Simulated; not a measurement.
HfNb3O3

The calculation's input:

```
crystal:
  lattice:
    - [4.4315987642, 0.0, 0.0]
    - [0.0, 4.4315987642, 0.0]
    - [0.0, 0.0, 4.4315987642]
  atoms:
    - { symbol: Hf, position: [0.5, 0.5, 0.5] }
    - { symbol: Nb, position: [0.0, 0.5, 0.0] }
    - { symbol: Nb, position: [0.0, 0.0, 0.5] }
    - { symbol: Nb, position: [0.5, 0.0, 0.0] }
    - { symbol: O, position: [0.5, 0.0, 0.5] }
    - { symbol: O, position: [0.5, 0.5, 0.0] }
    - { symbol: O, position: [0.0, 0.5, 0.5] }
basis:
  ecutwfc: 420
kpoints:
  mp_grid: { grid: [8, 8, 8] }
  band_path:
    path:
      - [[0.0, 0.0, 0.0], [0.0, 0.5, 0.0], [0.5, 0.5, 0.0], [0.0, 0.0, 0.0], [0.5, 0.5, 0.5], [0.0, 0.5, 0.0]]
      - [[0.5, 0.5, 0.5], [0.5, 0.5, 0.0]]
    npoints: 14
hamiltonian:
  xc: pbe
scf:
  occupations: { method: gaussian, width: 0.1 }
  n_extra_bands: 17
output:
  forces: true
  stress: true
  eigenvalues: true
  populations: true
  dos: { projected: true, de: 0.02, nscf_kmesh: { grid: [10, 10, 10] } }
  bader: true
  write_density: true
  write_potential: true
  elf: true
  volumetric_format: npy
```

Launched as:

```sh
dft run input.yaml --threads 1 --pin off --max-ram 2560MiB --backend cpu --events-out ev --progress --plain --runs-dir out
```

Below, planes, directions and counts refer to the conventional cell (a = 4.43 Å, b = 4.43 Å, c = 4.43 Å, α = 90.00°, β = 90.00°, γ = 90.00°).

Space group Pm-3m; a cell that goes back to a database of computed crystals (as listed there, or changed since), not necessarily the ambient phase; a generated structure, not necessarily the stable one; computed without spin polarisation.

These are results of an electronic-structure code, DFT PBE, scalar-relativistic, plane waves, PAW, not measurements.

Question: What will maps of the valence pseudo-density and electron localisation function show?

Answer: Hf–O (2.22 Å): the density is about 0.5 e/Å³ at the midpoint; the ELF peaks at about 0.80 in the valence shell of O, 0.6 Å from its nucleus, and drops to about 0.10 between the two atoms: no shared electron pair shows on this line.
Nb–O (2.22 Å): ρ at the midpoint is about 0.43 e/Å³; the ELF peaks at about 0.80 in the valence shell of O, 0.6 Å from its nucleus, and drops to about 0.05 between the two atoms (no localised pair shows between them).
Bader's partition of the density gives Hf +1.92, Nb +0.83 and O −1.47 e.

Question: What Bader charges does the calculation give?

Answer: Electrons move from Hf and Nb towards O. Bader charges: Hf +1.92, Nb +0.83 and O −1.47 e.

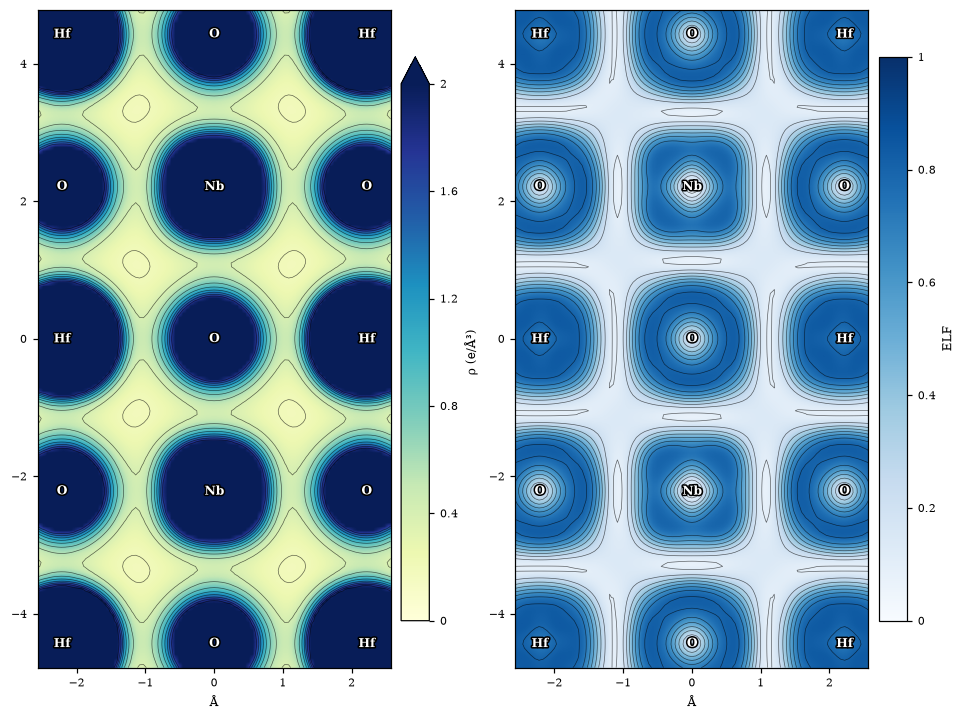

Computed valence pseudo-density and electron localisation function on the (100) plane of the conventional cell, in this order. 

Core electrons are frozen (PAW), and the valence fields are smoothed inside the atomic spheres.

The PBE single point behind this (7 atoms in its input) took 77 s (wall time) on one thread of Intel Xeon at 2.7 GHz, with a peak memory of 0.56 GiB. The host was shared, and the program was a development build.
